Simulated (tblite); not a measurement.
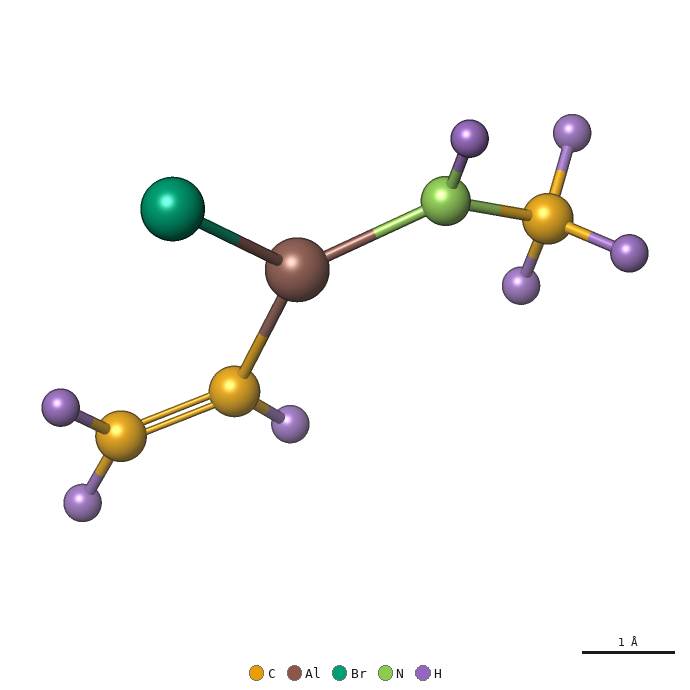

Rendered structure (ball-and-stick style). Multiple sticks mark multiple bonds (one Kekulé form).

The computed structure is the end point of a GFN2-xTB optimisation. A GFN2-xTB frequency run at this geometry shows a minimum.

Description:

It has 13 atoms: 3 carbon, 7 hydrogen, 1 aluminium, 1 bromine and 1 nitrogen (C₃H₇AlBrN). As SMILES it reads `C=[CH][Al]([Br])[NH]C`. Among its groups: alkene. The point group is Cs. Coordination: 2 C trigonal planar; 1 Al trigonal planar; 1 N trigonal planar; 1 C tetrahedral.

Cost: the GFN2-xTB harmonic vibrations run behind this (13 atoms in its input) took 0.68 s of wall time on one thread of Arm Neoverse N1, with a peak memory of 0.18 GiB. The host was shared with other jobs, which can slow a run.
